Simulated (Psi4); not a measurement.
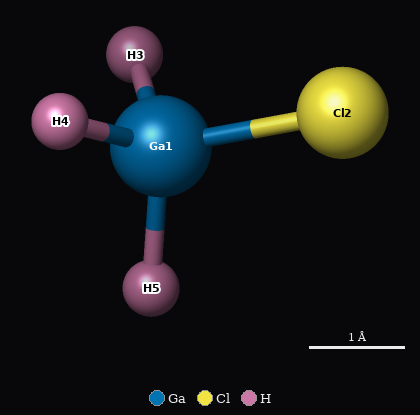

The structure (ball-and-stick view, seen at a tilt; atoms are numbered from 1 in the order of the input). Sticks mark near contacts.

Single-point calculation of GaH₃Cl (charge −1)

- system: GaH₃Cl, charge −1, SMILES [H][Ga-]([H])([H])[Cl]
- method: PTPSS/jun-cc-pVTZ, RKS, dispersion D3(BJ)+ATM (Psi4 1.11)

The geometry comes from this level: GFN2-xTB.

**Input (job.py)**
```python
import psi4

psi4.set_memory('1600 MB')
psi4.set_num_threads(1)
psi4.set_output_file('output.dat', False)

m = psi4.geometry("""
-1 1
Ga     0.002750    -0.000930    -0.104610
Cl     0.007540    -0.017830     1.986020
H      1.480820     0.011930    -0.640690
H     -0.748550     1.287050    -0.607140
H     -0.742550    -1.280220    -0.633580
""")

options = {'basis': 'jun-cc-pVTZ', 'reference': 'rks', 'freeze_core': True, 'screening': 'schwarz'}
psi4.set_options(options)

energy_value = psi4.energy("PTPSS-D3BJATM")
print('E =', round(energy_value, 9))
for k, v in sorted(psi4.core.scalar_variables().items()):
    print(f'{k:45s} {v:18.10f}')
```

Machine: 1 thread of Intel Xeon @ 2.50GHz (Skylake/Cascade Lake), 64 GiB of memory available, shared host.

Launched with:
```bash
python job.py
```

**Output**
```
Psi4 1.11 release

   => Loading Basis Set <=

    Name: JUN-CC-PVTZ
    Role: ORBITAL
    Keyword: BASIS

   => PTPSS-D3(BJ)ATM: Empirical Dispersion <=

        s6 =       0.750000
        s8 =       0.280400
        a1 =       0.000000
        a2 =       6.574500
        s9 =       1.000000

         ---------------------------------------------------------
                                   SCF
                              RKS Reference
                        1 Threads,   1525 MiB Core
         ---------------------------------------------------------

  ==> Geometry <==

    Molecular point group: c1
    Full point group: C1

    Geometry (in Angstrom), charge = -1, multiplicity = 1:

       Center              X                  Y                   Z               Mass
    ------------   -----------------  -----------------  -----------------  -----------------
         GA          -0.001391963410     0.005324225168    -0.668990742084    68.925573500000
         CL           0.003398036590    -0.011575774832     1.421639257916    34.968852682000
         H            1.476678036590     0.018184225168    -1.205070742084     1.007825032230
         H           -0.752691963410     1.293304225168    -1.171520742084     1.007825032230
         H           -0.746691963410    -1.273965774832    -1.197960742084     1.007825032230

  Running in c1 symmetry.

  Rotational constants: A =      2.53415  B =      0.15446  C =      0.15444 [cm^-1]
  Rotational constants: A =  75971.86909  B =   4630.48781  C =   4629.94002 [MHz]
  Nuclear repulsion =  174.280749122135518

  Charge       = -1
  Multiplicity = 1
  Electrons    = 52
  Nalpha       = 26
  Nbeta        = 26

  ==> Algorithm <==

  SCF Algorithm Type is DF.
  DIIS enabled.
  MOM disabled.
  Fractional occupation disabled.
  Guess Type is SAD.
  Energy threshold   = 1.00e-06
  Density threshold  = 1.00e-06
  Integral threshold = 1.00e-12

  ==> Primary Basis <==

  Basis Set: JUN-CC-PVTZ
    Blend: JUN-CC-PVTZ
    Number of shells: 51
    Number of basis functions: 137
    Number of Cartesian functions: 153
    Spherical Harmonics?: true
    Max angular momentum: 3

  ==> DFT Potential <==

   => LibXC <=

    Version 7.1.2

   => Composite Functional: PTPSS-D3BJATM <=

    PTPSS SOS Double Hybrid XC Functional

    Deriv               =              1
    GGA                 =           TRUE
    Meta                =           TRUE

    Exchange Hybrid     =           TRUE
    MP2 Hybrid          =           TRUE

   => Exchange Functionals <=

    0.5000   XC_MGGA_X_TPSS

   => Exact (HF) Exchange <=

    0.5000               HF

   => Correlation Functionals <=

    0.6250   XC_MGGA_C_TPSS

   => MP2 Correlation <=

    MP2 SCS Hybrid      =           TRUE
    MP2 OS Alpha        =       0.375000
    MP2 SS Alpha        =       0.000000

   => LibXC Density Thresholds  <==

    XC_MGGA_C_TPSS:  1.00E-15
    XC_MGGA_X_TPSS:  1.00E-15

   => Molecular Quadrature <=

    Radial Scheme          =       TREUTLER
    Pruning Scheme         =           NONE
    Nuclear Scheme         =       TREUTLER

    Blocking Scheme        =         OCTREE
    BS radius alpha        =              1
    Pruning alpha          =              1
    Radial Points          =             75
    Spherical Points       =            302
    Total Points           =         110707
    Total Blocks           =            902
    Max Points             =            256
    Max Functions          =            137
    Weights Tolerance      =       1.00E-15

   => Loading Basis Set <=

    Name: (JUN-CC-PVTZ AUX)
    Role: JKFIT
    Keyword: DF_BASIS_SCF

  ==> Integral Setup <==

  DFHelper Memory: AOs need 0.071 GiB; user supplied 0.157 GiB.
  SCF_SUBTYPE=INCORE selected. In-core MEM_DF algorithm will be used.
  Using in-core AOs.

  ==> MemDFJK: Density-Fitted J/K Matrices <==

    J tasked:                   Yes
    K tasked:                   Yes
    wK tasked:                   No
    Memory [MiB]:               160
    Algorithm:                 Core
    Schwarz Cutoff:           1E-12
    Mask sparsity (%):       0.0000
    Fitting Condition:        1E-10

   => Auxiliary Basis Set <=

  Basis Set: (JUN-CC-PVTZ AUX)
    Blend: JUN-CC-PVTZ-JKFIT
    Number of shells: 128
    Number of basis functions: 466
    Number of Cartesian functions: 584
    Spherical Harmonics?: true
    Max angular momentum: 4

  Cached 100.0% of DFT collocation blocks in 0.961 [GiB].

  Minimum eigenvalue in the overlap matrix is 8.7053973714E-04.
  Reciprocal condition number of the overlap matrix is 1.4453950914E-04.
    Using symmetric orthogonalization.

  ==> Pre-Iterations <==

  SCF Guess: Superposition of Atomic Densities via on-the-fly atomic UHF (no occupation information).

   -------------------------
    Irrep   Nso     Nmo
   -------------------------
     A        137     137
   -------------------------
    Total     137     137
   -------------------------

  ==> Iterations <==

                           Total Energy        Delta E     RMS |[F,P]|

   @DF-RKS iter SAD: -2382.52909682240715   -2.38253e+03   0.00000e+00
   @DF-RKS iter   1: -2384.41138230788783   -1.88229e+00   1.68069e-02 ADIIS/DIIS
   @DF-RKS iter   2: -2326.88705538590420    5.75243e+01   5.76379e-02 ADIIS/DIIS
   @DF-RKS iter   3: -2386.11515228603184   -5.92281e+01   1.29815e-03 ADIIS/DIIS
   @DF-RKS iter   4: -2386.14268104635357   -2.75288e-02   7.02675e-04 ADIIS/DIIS
   @DF-RKS iter   5: -2386.14477060113086   -2.08955e-03   1.74672e-04 ADIIS/DIIS
   @DF-RKS iter   6: -2386.14497031214887   -1.99711e-04   6.85817e-05 DIIS
   @DF-RKS iter   7: -2386.14499611209976   -2.58000e-05   8.43206e-06 DIIS
   @DF-RKS iter   8: -2386.14499653232815   -4.20228e-07   1.55158e-06 DIIS
   @DF-RKS iter   9: -2386.14499654807878   -1.57506e-08   2.71692e-07 DIIS
  Energy and wave function converged.

  ==> Post-Iterations <==

   Electrons on quadrature grid:
      Ntotal   =   51.9999993854 ; deviation = -6.146e-07

    Orbital Energies [Eh]
    ---------------------

    Doubly Occupied:

       1A   -374.886383     2A   -102.669499     3A    -46.580775
       4A    -41.122370     5A    -41.121783     6A    -41.121772
       7A     -9.684831     8A     -7.304255     9A     -7.301837
      10A     -7.301834    11A     -5.637395    12A     -3.832938
      13A     -3.829695    14A     -3.829685    15A     -0.765389
      16A     -0.742099    17A     -0.742088    18A     -0.736676
      19A     -0.736655    20A     -0.695348    21A     -0.325817
      22A     -0.198727    23A     -0.198655    24A     -0.196952
      25A     -0.123336    26A     -0.122682

    Virtual:

      27A      0.129247    28A      0.142801    29A      0.145700
      30A      0.145710    31A      0.199209    32A      0.222266
      33A      0.222465    34A      0.241133    35A      0.241163
      36A      0.245953    37A      0.263467    38A      0.263511
      39A      0.303041    40A      0.324014    41A      0.331445
      42A      0.331800    43A      0.368626    44A      0.428254
      45A      0.445891    46A      0.446092    47A      0.447599
      48A      0.461411    49A      0.461611    50A      0.497307
      51A      0.497427    52A      0.593244    53A      0.593738
      54A      0.602234    55A      0.613147    56A      0.613324
      57A      0.673272    58A      0.788160    59A      0.788480
      60A      0.795615    61A      0.840390    62A      0.841333
      63A      0.905709    64A      0.917909    65A      0.999675
      66A      1.000110    67A      1.001361    68A      1.008786
      69A      1.009011    70A      1.074514    71A      1.076044
      72A      1.135644    73A      1.236894    74A      1.237443
      75A      1.255253    76A      1.273029    77A      1.273328
      78A      1.381485    79A      1.415200    80A      1.417178
      81A      1.455299    82A      1.517358    83A      1.523598
      84A      1.524654    85A      1.540949    86A      1.543769
      87A      1.624926    88A      1.813260    89A      2.030306
      90A      2.031317    91A      2.311288    92A      2.355106
      93A      2.358142    94A      2.433974    95A      2.458038
      96A      2.501418    97A      2.501621    98A      2.552151
      99A      2.571118   100A      2.571272   101A      2.584558
     102A      2.584757   103A      2.718579   104A      2.718895
     105A      2.782273   106A      2.831696   107A      2.832633
     108A      2.974405   109A      3.102326   110A      3.103809
     111A      3.274826   112A      3.468769   113A      3.492425
     114A      3.558004   115A      3.558852   116A      3.682642
     117A      3.684514   118A      3.713891   119A      3.836715
     120A      3.840416   121A      3.866005   122A      3.899133
     123A      3.952508   124A      3.955565   125A      4.164189
     126A      4.167530   127A      4.168002   128A      4.213966
     129A      4.362659   130A      4.364750   131A      4.366794
     132A      4.492846   133A      4.494251   134A      4.797882
     135A      4.963671   136A      4.965050   137A      5.643295

    Final Occupation by Irrep:
              A
    DOCC [    26 ]
    NA   [    26 ]
    NB   [    26 ]

  @DF-RKS Final Energy: -2386.14499654807878

   => Energetics <=

    Nuclear Repulsion Energy =            174.2807491221355178
    One-Electron Energy =               -3680.8907442146946778
    Two-Electron Energy =                1173.1719067010365052
    DFT Exchange-Correlation Energy =     -52.7038439478642857
    Empirical Dispersion Energy =          -0.0030642086919855
    VV10 Nonlocal Energy =                  0.0000000000000000
    Total Energy =                      -2386.1449965480792343

Computation Completed

Properties will be evaluated at   0.000000,   0.000000,   0.000000 [a0]

Properties computed using the SCF density matrix

 Multipole Moments:

 ------------------------------------------------------------------------------------
     Multipole            Electronic (a.u.)      Nuclear  (a.u.)        Total (a.u.)
 ------------------------------------------------------------------------------------

 L = 1.  Multiply by 2.5417464519 to convert [e a0] to [Debye]
 Dipole X            :          0.0259304           -0.0152881            0.0106422
 Dipole Y            :         -0.0201076            0.0109330           -0.0091746
 Dipole Z            :          0.6201867           -0.2747621            0.3454246
 Magnitude           :                                                    0.3457102

 ------------------------------------------------------------------------------------

	total time  =         22 seconds =       0.37 minutes

   => Loading Basis Set <=

    Name: (JUN-CC-PVTZ AUX)
    Role: RIFIT
    Keyword: DF_BASIS_MP2

	 --------------------------------------------------------
	                          DF-MP2
	      2nd-Order Density-Fitted Moller-Plesset Theory
	              RMP2 Wavefunction,   1 Threads

	 --------------------------------------------------------

   => Auxiliary Basis Set <=

  Basis Set: (JUN-CC-PVTZ AUX)
    Blend: JUN-CC-PVTZ-RI
    Number of shells: 108
    Number of basis functions: 410
    Number of Cartesian functions: 527
    Spherical Harmonics?: true
    Max angular momentum: 5

	 --------------------------------------------------------
	                 NBF =   137, NAUX =   410
	 --------------------------------------------------------
	   CLASS    FOCC     OCC    AOCC    AVIR     VIR    FVIR
	   PAIRS      14      26      12     111     111       0
	 --------------------------------------------------------

	-----------------------------------------------------------
	 ==================> DF-MP2 Energies <====================
	-----------------------------------------------------------
	 Reference Energy          =   -2386.1449965480787796 [Eh]
	 Singles Energy            =      -0.0000000000000000 [Eh]
	 Same-Spin Energy          =      -0.1255478061490293 [Eh]
	 Opposite-Spin Energy      =      -0.3701938932040441 [Eh]
	 Correlation Energy        =      -0.4957416993530734 [Eh]
	 Total Energy              =   -2386.6407382474317274 [Eh]
	-----------------------------------------------------------
	 ================> DF-SCS-MP2 Energies <==================
	-----------------------------------------------------------
	 SCS Same-Spin Scale       =       0.0000000000000000 [-]
	 SCS Opposite-Spin Scale   =       0.3750000000000000 [-]
	 SCS Same-Spin Energy      =      -0.0000000000000000 [Eh]
	 SCS Opposite-Spin Energy  =      -0.1388227099515165 [Eh]
	 SCS Correlation Energy    =      -0.4860819405611960 [Eh]
	 SCS Total Energy          =   -2386.6310784886400143 [Eh]
	-----------------------------------------------------------

    PTPSS-D3BJATM Energy Summary
    ----------------------------
    DFT Reference Energy                  = -2386.1449965480787796
    Scaled MP2 Correlation                =    -0.1388227099515165
    @Final double-hybrid DFT total energy = -2386.2838192580302348

	total time  =          1 seconds =       0.02 minutes
```

**Standard output**
```
E = -2386.283819258
CURRENT ENERGY                                  -2386.2838192580
CURRENT REFERENCE ENERGY                        -2386.1449965481
DD SOLVATION ENERGY                                 0.0000000000
DFT FUNCTIONAL TOTAL ENERGY                     -2386.1419323394
DFT TOTAL ENERGY                                -2386.2838192580
DFT VV10 ENERGY                                     0.0000000000
DFT XC ENERGY                                     -52.7038439479
DISPERSION CORRECTION ENERGY                       -0.0030642087
DOUBLE-HYBRID CORRECTION ENERGY                    -0.1388227100
GRID ELECTRONS ALPHA                               25.9999996927
GRID ELECTRONS BETA                                25.9999996927
GRID ELECTRONS TOTAL                               51.9999993854
NUCLEAR REPULSION ENERGY                          174.2807491221
ONE-ELECTRON ENERGY                             -3680.8907442147
PCM POLARIZATION ENERGY                             0.0000000000
PE ENERGY                                           0.0000000000
PTPSS-D3(BJ)ATM DISPERSION CORRECTION ENERGY       -0.0030642087
PTPSS-D3BJATM DOUBLE-HYBRID CORRECTION ENERGY      -0.1388227100
PTPSS-D3BJATM TOTAL ENERGY                      -2386.2838192580
SCF ITERATION ENERGY                            -2386.1449965481
SCF ITERATIONS                                      9.0000000000
SCF TOTAL ENERGY                                -2386.1449965481
TWO-ELECTRON ENERGY                              1173.1719067010
XC GRID RADIAL POINTS                              75.0000000000
XC GRID SPHERICAL POINTS                          302.0000000000
XC GRID TOTAL POINTS                           110707.0000000000
```

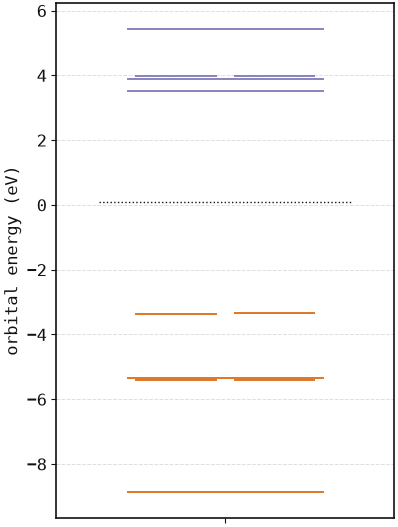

Orbital energies near the frontier; the dotted line parts filled from empty levels, and levels within 0.02 eV of each other stand side by side. Highest filled −3.34 eV, lowest empty 3.52 eV, 6.86 eV apart.

**Key numbers**

| quantity | value |
| --- | --- |
| outcome | converged |
| total energy | −2386.283819 hartree |
| SCF energy | −2386.144997 hartree |
| dispersion energy | −0.003064 hartree |
| basis functions | 137 |
| HOMO | −3.34 eV |
| LUMO | 3.52 eV |
| wall time | 25 s |
| peak memory | 1.6 GiB |

**Remarks**

Settings chosen away from the usual ones: screening set to schwarz.
